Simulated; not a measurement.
# Mending a geometry relaxation on SrTl

System: SrTl (Pm-3m, 2 atoms in the cell).
Method of run 1: DFT, PBE, plane waves, PAW.

The structure was built on a prototype by a generator; it need not be a known phase. Text and figures count atoms from 1; the logs count them from 0 in places.

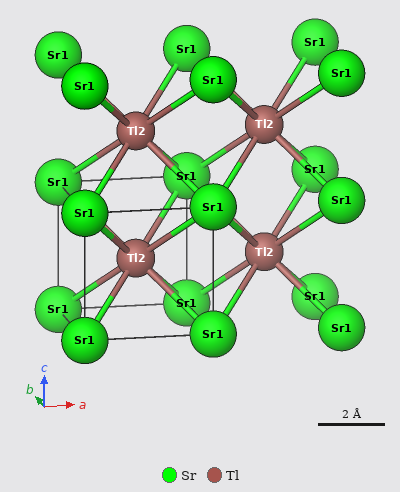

The structure as given in the input (ball-and-stick view of the cell of the calculation, repeated 2 × 1 × 2, seen slightly off an axis; atoms are numbered from 1 in the order of the input). An atom can appear more than once, as a periodic image. Near neighbours in the periodic cell (some may lie outside the picture): Sr has 8 Tl at 3.49 Å; Tl has 8 Sr at 3.49 Å.

**Input file, run 1**
```yaml
crystal:
  lattice:
    - [4.032, 0.0, 0.0]
    - [0.0, 4.032, 0.0]
    - [0.0, 0.0, 4.032]
  atoms:
    - { symbol: Sr, position: [0.0, 0.0, 0.0] }
    - { symbol: Tl, position: [0.5, 0.5, 0.5] }
kpoints:
  mp_grid: { grid: [11, 11, 11] }
scf:
  occupations: { method: fermi_dirac, width: 0.08 }
  max_iter: 80
hamiltonian:
  xc: pbe
  pseudopotentials: { kind: paw }
output:
  forces: true
  stress: true
relax:
  f_tol: 0.005
  max_steps: 40
  cell: {}
basis:
  ecutwfc: "30 meV"
```

Launched with:
```bash
dft run input.yaml --threads 1 --pin off --max-ram 3584MiB --backend cpu --events-out ev --progress --plain --runs-dir out
```

Hardware: 1 thread of Arm Neoverse V2, 24 GiB of memory available, shared host.

**Output (run 1)**
```
Error: inconsistent input (basis.ecutwfc, kpoints): the smallest per-k basis holds n_pw = 0 plane waves (k-point 1, counted from 0 among those solved) but the deck needs at least 13 band(s) per channel, and no run solves more bands than the smallest per-k basis has plane waves; raise basis.ecutwfc until the smallest per-k basis, which caps the automatic band count, holds at least 13 plane waves
```

### What should be changed in this input?

A setting was made wrong on purpose: a cutoff in the wrong unit (`basis.ecutwfc`). The program refused the input: “inconsistent input (basis.ecutwfc, kpoints): the smallest per-k basis holds n_pw = 0 plane waves (k-point 1, counted from 0 among those solved) but the deck needs at least 13 band(s) per channel, and no run solves more bands than the smallest per-k basis has plane waves …”

A run of the same system that converges differs from this input as follows (lines with − go, lines with + come):
```diff
-  max_iter: 80
-basis:
-  ecutwfc: "30 meV"
```

**Output, shortened to warnings, some set-up lines, iterations and results (run 2)**
```
Basis set: ecut = 420 eV, 1309 PW (Γ), exchange–correlation on 54×54×54 points (8 copies of the dense FFT grid, shifted against one another)
Symmetry: 48 space group operations
k-points: 56 of 1331
Initial density: superposition of atomic densities (neutral atoms: chi_scale 0, normalization atom), corrected by the library's trained network
[...]
SCF iter   1: F=—  HF=-14989.224545 eV  |F-HF|=—  |Δ(HF+E_count)|=         —  Δρ=9.27e-4  dr2=7.97e-4  ethr=1.77e-3  ⟨swp⟩=8.5  Hψ=5708  notcnv=0
SCF iter   2: F=—  HF=-14989.225449 eV  |F-HF|=—  |Δ(HF+E_count)|=   9.04e-4  Δρ=4.88e-4  dr2=2.03e-4  ethr=3.46e-6  ⟨swp⟩=3.2  Hψ=2343  notcnv=0
SCF iter   3: F=—  HF=-14989.225469 eV  |F-HF|=—  |Δ(HF+E_count)|=   1.98e-5  Δρ=1.50e-4  dr2=2.88e-5  ethr=8.81e-7  ⟨swp⟩=2.8  Hψ=1400  notcnv=0
SCF iter   4: F=—  HF=-14989.225458 eV  |F-HF|=—  |Δ(HF+E_count)|=   1.14e-5  Δρ=4.95e-5  dr2=1.77e-6  ethr=1.25e-7  ⟨swp⟩=2.8  Hψ=1459  notcnv=0
SCF iter   5: F=-14989.225458 eV  HF=-14989.225458 eV  |F-HF|=3.52e-8  |Δ(HF+E_count)|=   1.17e-7  Δρ=8.92e-6  dr2=3.32e-8  ethr=7.71e-9  ⟨swp⟩=2.7  Hψ=1449  notcnv=0
[... 20 lines ...]
SCF iter   4: F=—  HF=-14989.245422 eV  |F-HF|=—  |Δ(HF+E_count)|=   2.25e-8  Δρ=5.01e-7  dr2=2.60e-10  ethr=3.59e-11  ⟨swp⟩=2.8  Hψ=1405  notcnv=0
SCF iter   5: F=—  HF=-14989.245422 eV  |F-HF|=—  |Δ(HF+E_count)|=  2.18e-11  Δρ=1.61e-7  dr2=3.07e-11  ethr=1.00e-12  ⟨swp⟩=7.0  Hψ=4691  notcnv=0
SCF iter   6: F=-14989.245422 eV  HF=-14989.245422 eV  |F-HF|=7.28e-12  |Δ(HF+E_count)|=  1.82e-12  Δρ=3.68e-8  dr2=2.33e-12  ethr=1.00e-12  ⟨swp⟩=6.0  Hψ=3785  notcnv=0
SCF 4 converged in 6 iterations: F = -14989.245422 eV  dr2 = 2.33e-12
relax step   4: F+E_penalty+E_count = -14989.24542182 eV  Δ(F+E_penalty+E_count) = -5.070e-4 eV  max|allowed force component| = 3.665e-30 eV/Å  Δτ_max = 0.0000 Å  P = +0.042 …
basis re-selected at this cell: Δ(F+E_penalty+E_count) = -5.070e-4 eV, ΔP = -0.003 GPa vs the last step (what re-selecting the basis moved, of the pressure what is left beyond the Pulay correction that the steps carried, after the strain that the cell walked since its last selection, with what the …
SCF converged after 6 iterations
Free energy (F): -14989.245422 eV
Harris-Foulkes:  -14989.245422 eV  (|F-HF|=7.28e-12)
Internal energy: -14989.216914 eV  (E = F + TS)
E sigma→0 (E₀):  -14989.231168 eV
Entropy (-TS):   -0.028508 eV (-14.254 meV/atom)
Fermi energy:    8.399551 eV
--- Per-component energies (eV) ---
  E_band       = -114.849855
  E_kinetic    = 578.097309
  E_local      = -1648.005348  (includes V_loc(G=0)·N_el)
  E_nonlocal   = 518.582997
  E_hartree    = 527.206957
  E_xc         = -403.109563
  E_vxc        = -303.161787  (∫ρ·V_xc dr)
  E_paw        = -12859.632454  (= ΣΔE_a)
  E_vpaw       = -314.776971  (= ΣTr[D̂ρ^β])
  E_aug_tail   = 0.000032  (compensation charges beyond the density's cutoff)
  E_ewald      = -1702.356845
  E_smearing   = -0.028508  (= −TS)
  E_closure    = 0.000000  (closes the sum)
  Σ components = -14989.245422   (vs F -14989.245422, Δ=0.00e0)
--- Forces (eV/Å), atoms counted from 1 ---
  atom   1  Sr     0.00000000    -0.00000000     0.00000000
  atom   2  Tl     0.00000000     0.00000000     0.00000000
  max |Σ_I F_I| component: 7.40e-30 eV/Å
--- Stress (GPa, compression-positive) ---
        0.042375      -0.000000       0.000000
       -0.000000       0.042375      -0.000000
        0.000000      -0.000000       0.042375
  P = ⅓ Tr σ = 0.0424 GPa (0.424 kbar)
--- Relaxed structure (3 steps of the walk, 3 accepted, 1 SCFs on fresh bases) ---
  F+E_penalty+E_count = -14989.24542182 eV   max|allowed force component| = 3.665e-30 eV/Å   (the final SCF, on the basis selected at the relaxed cell)
  cell:  # Å, volume = 69.4159 Å³
    - [4.109790296960473, 1.0913603018194335e-33, 3.851859888774472e-34]
    - [1.0913603018194335e-33, 4.109790296960473, 0.0]
    - [3.851859888774472e-34, 0.0, 4.109790296960473]
  atoms:
[...]
```

**The two runs side by side**

| quantity | run 1 | run 2 |
| --- | --- | --- |
| outcome | refused | converged |
| free energy per atom (eV) | – | −7494.6227 |
| pressure (GPa) | – | 0.04 |
| volume per atom (Å³) | – | 34.71 |
| largest force (eV/Å) | – | 0.000 |
| SCF iterations | – | 22 |
| irreducible k-points | – | 56 |

Notes on run 2: Spin–orbit coupling is left out, which matters for Tl.
